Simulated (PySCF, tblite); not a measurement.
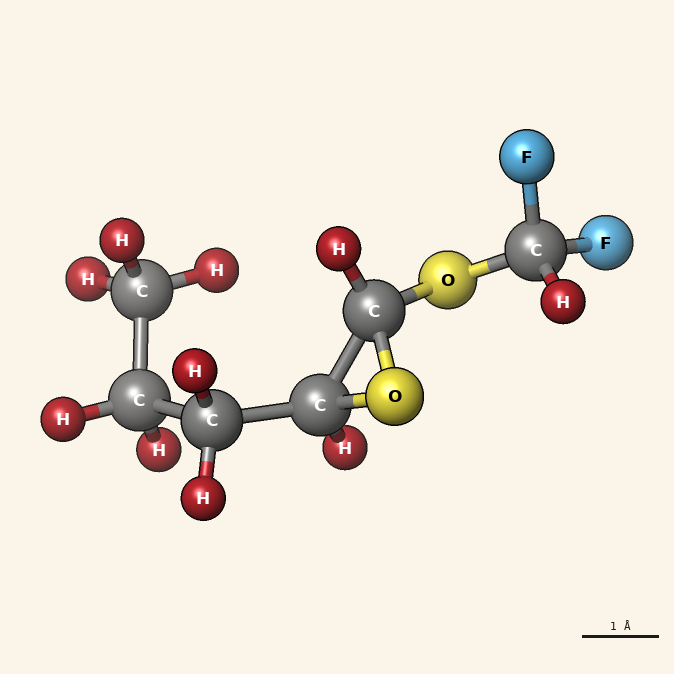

The picture shows a molecular structure as a ball-and-stick model. Every bond is drawn as one stick, whatever its order.

Computed geometry: GFN2-xTB optimisation. A GFN2-xTB frequency run at this geometry shows a minimum.

> Count the atoms of each element.

C₆H₁₀F₂O₂, 20 atoms: 6 carbon, 10 hydrogen, 2 fluorine and 2 oxygen.

> Give a SMILES string for it.

CCC[C@@H]1O[C@H]1OC(F)F

The parts below concern this one geometry. Atoms keep their numbers from picture to picture.

Shape

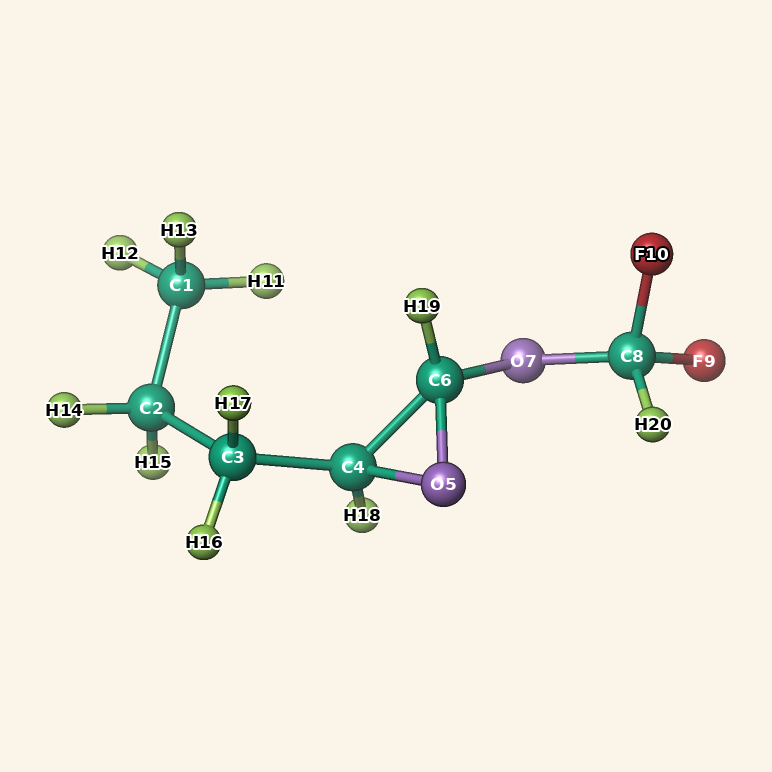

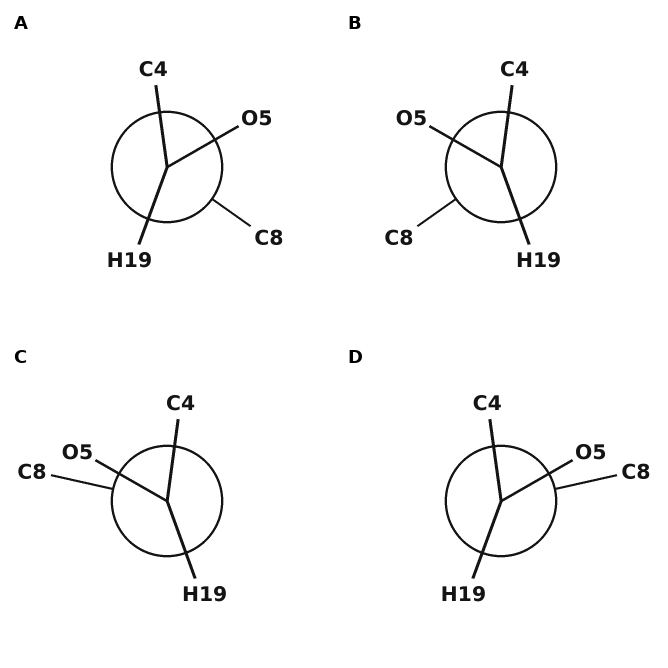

Distant atoms are faded towards the background colour. Bonds that would overlap in a projection are set slightly apart. A GFN2-xTB frequency run at this geometry shows a minimum.

> Which Newman projection shows the view along C6–O7, with C6 in front?

B. The torsion angle O5–C6–O7–C8 is −65°, synclinal (gauche).

Charges

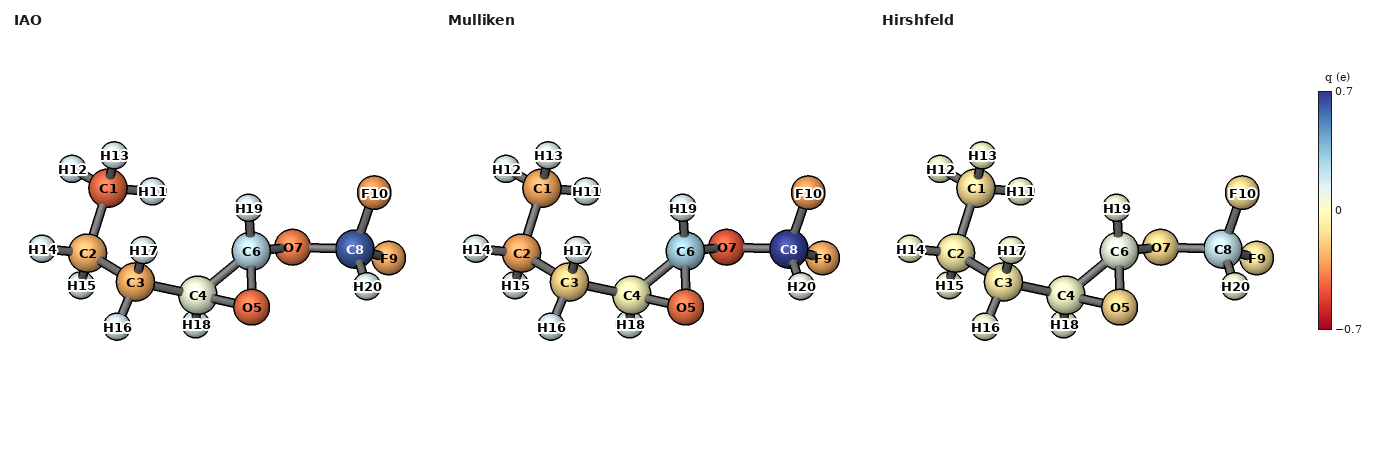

Atomic charges of one calculation by 3 schemes, on one colour scale. A GFN2-xTB frequency run at this geometry shows a minimum. Method: PBE0/pcSseg-1 (PySCF 2.14.0).

> On which atom do the schemes disagree most?

On C8 (from 0.20 to 0.67 e).

List the charges (e), one line for each set of equivalent atoms.

| atom | IAO | Mulliken | Hirshfeld |
| --- | --- | --- | --- |
| C1 | −0.42 | −0.28 | −0.12 |
| C2 | −0.25 | −0.28 | −0.06 |
| C3 | −0.27 | −0.16 | −0.07 |
| C4 | 0.07 | −0.02 | 0.03 |
| O5 | −0.40 | −0.40 | −0.16 |
| C6 | 0.23 | 0.29 | 0.09 |
| O7 | −0.37 | −0.46 | −0.14 |
| C8 | 0.61 | 0.67 | 0.20 |
| F9 | −0.28 | −0.27 | −0.10 |
| F10 | −0.32 | −0.31 | −0.12 |
| H11 | 0.14 | 0.13 | 0.04 |
| H12 | 0.15 | 0.12 | 0.04 |
| H13 | 0.14 | 0.11 | 0.04 |
| H14 | 0.14 | 0.13 | 0.04 |
| H15 | 0.13 | 0.12 | 0.04 |
| H16 | 0.15 | 0.14 | 0.05 |
| H17 | 0.14 | 0.11 | 0.04 |
| H18 | 0.15 | 0.12 | 0.05 |
| H19 | 0.15 | 0.13 | 0.05 |
| H20 | 0.14 | 0.10 | 0.05 |

Dipole moment

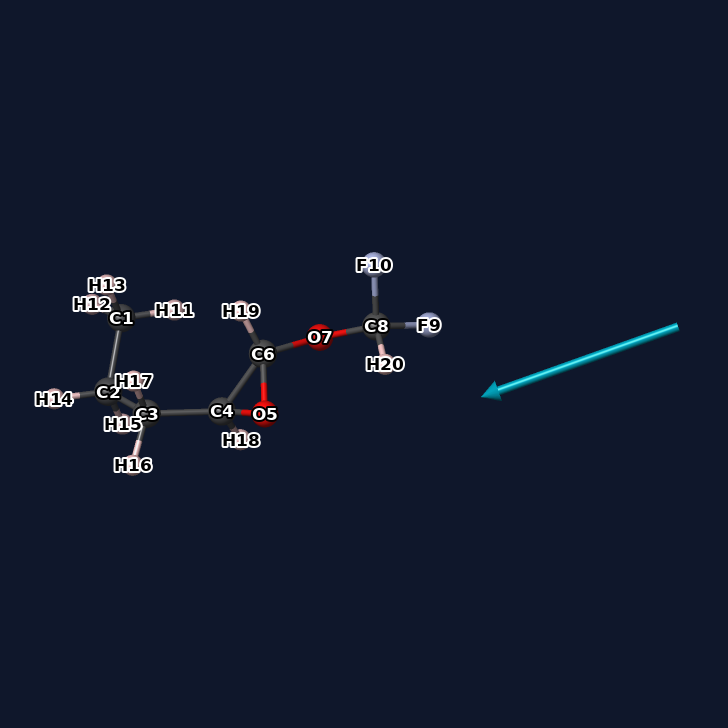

The arrow beside the molecule shows the direction of the dipole moment, from the negative to the positive end (its length means nothing). A GFN2-xTB frequency run at this geometry shows a minimum. Method: PBE0/pcSseg-1, gas phase (PySCF 2.14.0).

> How large is the dipole moment?

3.05 D; it points from the side of F9 to the side of H14 (the outermost atoms at the two ends).

NMR shielding

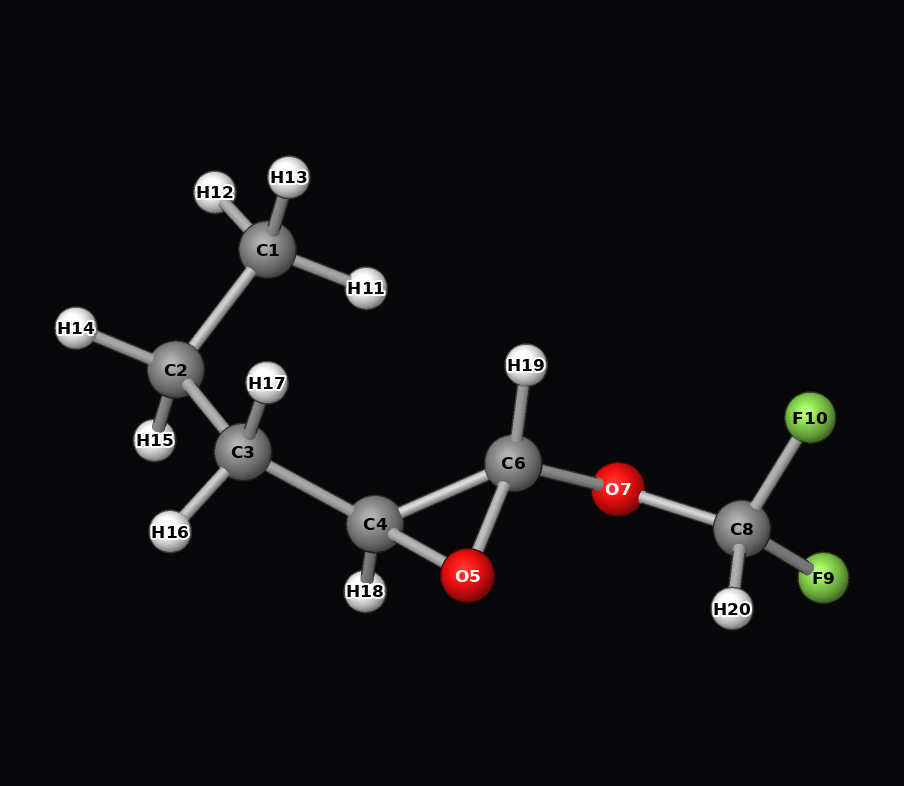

The questions are on isotropic NMR shieldings of the H atoms. A GFN2-xTB frequency run at this geometry shows a minimum. Level of theory: GIAO PBE0/pcSseg-1 NMR shielding, non-relativistic, gas phase (PySCF 2.14.0).

> Which H atom is the most shielded (lowest chemical shift)?

H13 (31.02 ppm).

> Which H atom is the least shielded (highest chemical shift)?

H20 (25.13 ppm).

> How wide is the range of H shifts?

5.89 ppm.

List the isotropic NMR shieldings of the H atoms.

```json
{"atom": "H11", "σ (ppm)": "30.31"}
{"atom": "H12", "σ (ppm)": "30.43"}
{"atom": "H13", "σ (ppm)": "31.02"}
{"atom": "H14", "σ (ppm)": "30.07"}
{"atom": "H15", "σ (ppm)": "30.21"}
{"atom": "H16", "σ (ppm)": "29.46"}
{"atom": "H17", "σ (ppm)": "30.96"}
{"atom": "H18", "σ (ppm)": "28.96"}
{"atom": "H19", "σ (ppm)": "27.33"}
{"atom": "H20", "σ (ppm)": "25.13"}
```

Mulliken values depend strongly on the basis set and can even reverse the polarity of a bond.

Wall time with 20 atoms in the input: PBE0/pcSseg-1 NMR shielding in PySCF, 43 s, on one thread of Arm Neoverse V1. The hosts were shared with other jobs.
